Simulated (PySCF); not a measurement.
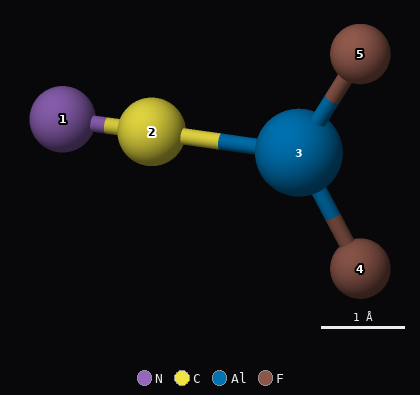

Fig. 1: The structure as given in the input (ball-and-stick view, seen at a tilt; atoms are numbered from 1 in the order of the input). Sticks mark near contacts.

CAlF2N: property calculation

System: CAlF2N.
Method: CAM-B3LYP/cc-pVTZ, RKS (PySCF 2.14.0).

The geometry comes from this level: PBE0-D4/def2-TZVP.

Input (calc.py)
```python
# N#[C][Al]([F])[F]
import numpy
from pyscf import gto, scf, dft, lo

system = gto.M(
    atom='''
N      2.888446    -2.359512     2.554532
C      1.500632    -1.231912     1.311659
Al    -0.793118     0.631924    -0.742851
F     -3.218959    -0.803512    -1.970039
F     -0.282703     3.623928    -1.231723
''',
    max_memory=1860,
    verbose=3,
    basis='cc-pvtz',
    spin=0,
    unit='bohr',
)

mf = dft.RKS(system, xc='cam-b3lyp')
mf.grids.level = 1
mf.conv_tol = 1e-10
mf.kernel()
if not mf.converged:
    mf = mf.newton().run(mf.mo_coeff, mf.mo_occ)

e_tot = mf.e_tot
print('Final energy', e_tot)
dip = mf.dip_moment()
pop, q = mf.mulliken_pop()
quad = mf.quad_moment()
occ = mf.mo_coeff[:, mf.mo_occ > 0]
iaos = lo.vec_lowdin(lo.iao.iao(system, occ), mf.get_ovlp())
c = iaos.T @ mf.get_ovlp() @ occ
pop_iao, q_iao = scf.hf.mulliken_pop(lo.iao.reference_mol(system), (c * mf.mo_occ[mf.mo_occ > 0]) @ c.T, numpy.eye(c.shape[0]), verbose=0)
print('IAO charges', numpy.round(q_iao, 4))
```

Hardware: 1 thread of Intel Xeon @ 2.70GHz, 189 GiB of memory available, shared host.

Launch command:
```bash
OMP_NUM_THREADS=1 python calc.py
```

What the program printed
```
converged SCF energy = -535.16348822522
Final energy -535.1634882252197
Dipole moment(X, Y, Z, Debye): -1.12417,  0.91293, -1.00600
 ** Mulliken pop  **
pop of  0 N 1s            1.94961
pop of  0 N 2s            0.96258
pop of  0 N 3s            0.24868
pop of  0 N 4s            0.38268
pop of  0 N 2px           0.33731
pop of  0 N 2py           0.31599
pop of  0 N 2pz           0.32046
pop of  0 N 3px           0.53002
pop of  0 N 3py           0.51093
pop of  0 N 3pz           0.51219
pop of  0 N 4px           0.28761
pop of  0 N 4py           0.28729
pop of  0 N 4pz           0.28406
pop of  0 N 3dxy          0.00219
pop of  0 N 3dyz          0.00191
pop of  0 N 3dz^2         0.00184
pop of  0 N 3dxz          0.00242
pop of  0 N 3dx2-y2       0.00191
pop of  0 N 4dxy          0.00574
pop of  0 N 4dyz          0.00546
pop of  0 N 4dz^2         0.01034
pop of  0 N 4dxz          0.00569
pop of  0 N 4dx2-y2       0.01027
pop of  0 N 4f-3          0.00029
pop of  0 N 4f-2          0.00020
pop of  0 N 4f-1          0.00038
pop of  0 N 4f+0          0.00017
pop of  0 N 4f+1          0.00056
pop of  0 N 4f+2          0.00062
pop of  0 N 4f+3          0.00045
pop of  1 C 1s            1.95414
pop of  1 C 2s            0.80147
pop of  1 C 3s            0.20053
pop of  1 C 4s            0.35244
pop of  1 C 2px           0.30017
pop of  1 C 2py           0.27940
pop of  1 C 2pz           0.28885
pop of  1 C 3px           0.46368
pop of  1 C 3py           0.45274
pop of  1 C 3pz           0.45971
pop of  1 C 4px           0.20321
pop of  1 C 4py           0.21148
pop of  1 C 4pz           0.21233
pop of  1 C 3dxy          0.00428
pop of  1 C 3dyz          0.00373
pop of  1 C 3dz^2         0.00317
pop of  1 C 3dxz          0.00482
pop of  1 C 3dx2-y2       0.00349
pop of  1 C 4dxy          0.00655
pop of  1 C 4dyz          0.00630
pop of  1 C 4dz^2         0.00602
pop of  1 C 4dxz          0.00785
pop of  1 C 4dx2-y2       0.00844
pop of  1 C 4f-3          0.00132
pop of  1 C 4f-2          0.00145
pop of  1 C 4f-1          0.00155
pop of  1 C 4f+0          0.00085
pop of  1 C 4f+1          0.00226
pop of  1 C 4f+2          0.00243
pop of  1 C 4f+3          0.00181
pop of  2 Al 1s           2.00222
pop of  2 Al 2s           1.88175
pop of  2 Al 3s           0.48447
pop of  2 Al 4s           0.20226
pop of  2 Al 5s           0.04624
pop of  2 Al 2px          1.75574
pop of  2 Al 2py          1.75950
pop of  2 Al 2pz          1.74903
pop of  2 Al 3px          0.25888
pop of  2 Al 3py          0.26502
pop of  2 Al 3pz          0.21065
pop of  2 Al 4px          0.26875
pop of  2 Al 4py          0.27085
pop of  2 Al 4pz          0.26678
pop of  2 Al 5px          0.04194
pop of  2 Al 5py          0.03383
pop of  2 Al 5pz          0.04649
pop of  2 Al 3dxy         0.05374
pop of  2 Al 3dyz         0.04549
pop of  2 Al 3dz^2        0.02485
pop of  2 Al 3dxz         0.02532
pop of  2 Al 3dx2-y2      0.04381
pop of  2 Al 4dxy         0.10303
pop of  2 Al 4dyz         0.06590
pop of  2 Al 4dz^2        0.03700
pop of  2 Al 4dxz         0.04600
pop of  2 Al 4dx2-y2      0.08704
pop of  2 Al 4f-3         0.01925
pop of  2 Al 4f-2         0.01269
pop of  2 Al 4f-1         0.01216
pop of  2 Al 4f+0         0.00900
pop of  2 Al 4f+1         0.01393
pop of  2 Al 4f+2         0.02492
pop of  2 Al 4f+3         0.03599
pop of  3 F 1s            1.94148
pop of  3 F 2s            1.03712
pop of  3 F 3s            0.27749
pop of  3 F 4s            0.61844
pop of  3 F 2px           0.52259
pop of  3 F 2py           0.53680
pop of  3 F 2pz           0.53253
pop of  3 F 3px           0.78335
pop of  3 F 3py           0.79891
pop of  3 F 3pz           0.79320
pop of  3 F 4px           0.45416
pop of  3 F 4py           0.48683
pop of  3 F 4pz           0.49403
pop of  3 F 3dxy          0.00008
pop of  3 F 3dyz          0.00003
pop of  3 F 3dz^2         0.00004
pop of  3 F 3dxz          0.00007
pop of  3 F 3dx2-y2       0.00007
pop of  3 F 4dxy          0.00190
pop of  3 F 4dyz          0.00084
pop of  3 F 4dz^2         0.00105
pop of  3 F 4dxz          0.00169
pop of  3 F 4dx2-y2       0.00173
pop of  3 F 4f-3          0.00003
pop of  3 F 4f-2          0.00003
pop of  3 F 4f-1          0.00001
pop of  3 F 4f+0          0.00001
pop of  3 F 4f+1          0.00002
pop of  3 F 4f+2          0.00002
pop of  3 F 4f+3          0.00003
pop of  4 F 1s            1.94148
pop of  4 F 2s            1.03713
pop of  4 F 3s            0.27748
pop of  4 F 4s            0.61840
pop of  4 F 2px           0.54027
pop of  4 F 2py           0.51515
pop of  4 F 2pz           0.53649
pop of  4 F 3px           0.80209
pop of  4 F 3py           0.77598
pop of  4 F 3pz           0.79743
pop of  4 F 4px           0.50355
pop of  4 F 4py           0.42624
pop of  4 F 4pz           0.50518
pop of  4 F 3dxy          0.00008
pop of  4 F 3dyz          0.00008
pop of  4 F 3dz^2         0.00003
pop of  4 F 3dxz          0.00000
pop of  4 F 3dx2-y2       0.00010
pop of  4 F 4dxy          0.00199
pop of  4 F 4dyz          0.00200
pop of  4 F 4dz^2         0.00084
pop of  4 F 4dxz          0.00012
pop of  4 F 4dx2-y2       0.00227
pop of  4 F 4f-3          0.00004
pop of  4 F 4f-2          0.00001
pop of  4 F 4f-1          0.00003
pop of  4 F 4f+0          0.00002
pop of  4 F 4f+1          0.00000
pop of  4 F 4f+2          0.00003
pop of  4 F 4f+3          0.00004
 ** Mulliken atomic charges  **
charge of    0N =      0.02015
charge of    1C =     -0.24650
charge of    2Al =      0.79549
charge of    3F =     -0.28460
charge of    4F =     -0.28454
Traceless quadrupole moment (Debye*A):

IAO charges [-0.1501 -0.2446  1.5045 -0.5549 -0.5549]
```

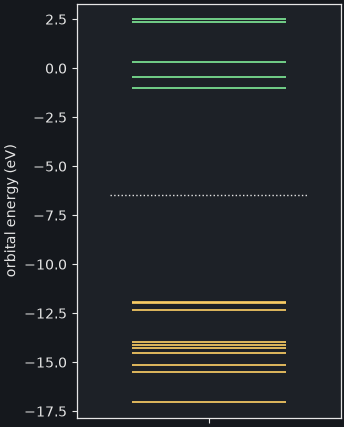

Fig. 2: Orbital energies near the frontier; the dotted line parts filled from empty levels, and levels within 0.02 eV of each other stand side by side. Highest filled −11.93 eV, lowest empty −1.03 eV, 10.90 eV apart.

Results in brief

| quantity | value |
| --- | --- |
| outcome | converged |
| total energy | −535.163488 hartree |
| basis functions | 154 |
| HOMO | −11.93 eV |
| LUMO | −1.03 eV |
| dipole moment | 1.76 D |
| wall time | 48 s |
| peak memory | 0.81 GiB |
